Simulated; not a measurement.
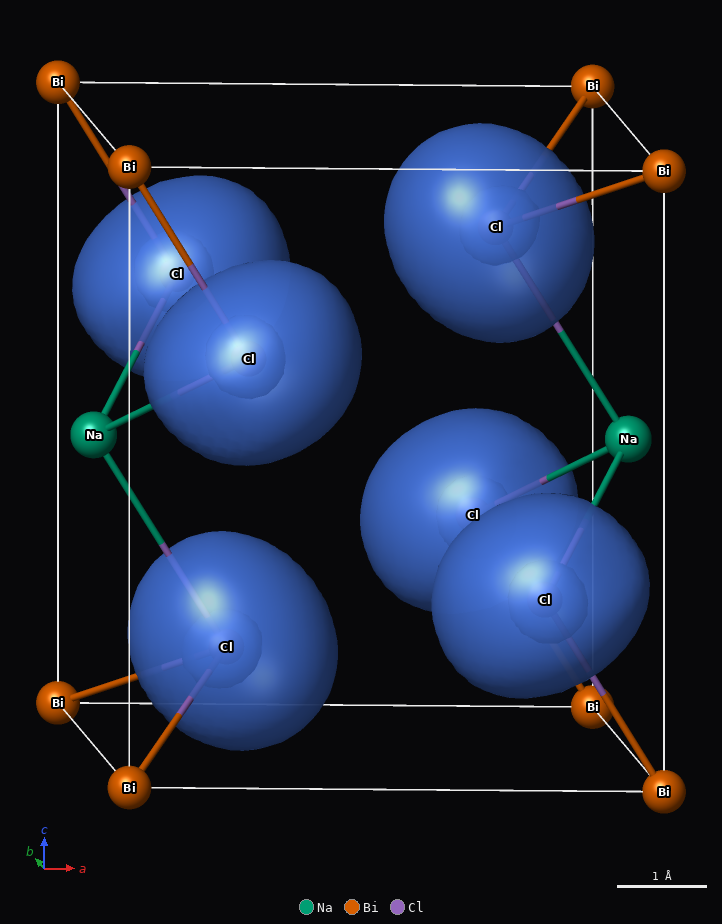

The picture shows: NaBiCl4. Isosurface of the electron localisation function at 0.75 (blue), seen slightly off an axis. Core shells and regions of very low density are left out. Sticks mark near contacts.

Space group P2/m; a cell that goes back to a database of computed crystals (as listed there, or changed since), not necessarily the ambient phase; started from the CaPbI4-10 prototype, which need not be the ambient phase.

These are results of an electronic-structure code, DFT, PBEsol, plane waves, PAW, not measurements.

Core electrons are frozen (PAW), and the valence fields are smoothed inside the atomic spheres.

> Where are the electrons localised?

At this value the surface marks out four regions wrapped around Cl (the valence shell of each), counted in one cell of 6 atoms. Any copies at cell faces, edges or corners count once. Profiles from the grid: Bi–Cl (2.67 Å): the ELF peaks at about 0.85 in the valence shell of Cl, 0.8 Å from its nucleus, and drops to about 0.25 between the two atoms. Na–Cl (2.77 Å): the ELF peaks at about 0.90 in the valence shell of Cl, 0.8 Å from its nucleus, and falls to about 0 next to Na; a closed-shell, largely ionic contact.

Time and hardware: the PBEsol relaxation behind this (6 atoms in its input) took 60 s on 2 threads of AMD EPYC 7R13 (Zen 3), with a peak memory of 0.58 GiB. The command was `dft run input.yaml --threads 2 --pin off --max-ram 29491MiB --backend cpu --events-out ev --progress --plain --runs-dir out`. The host was shared, so the time is rough. The program was a development build.
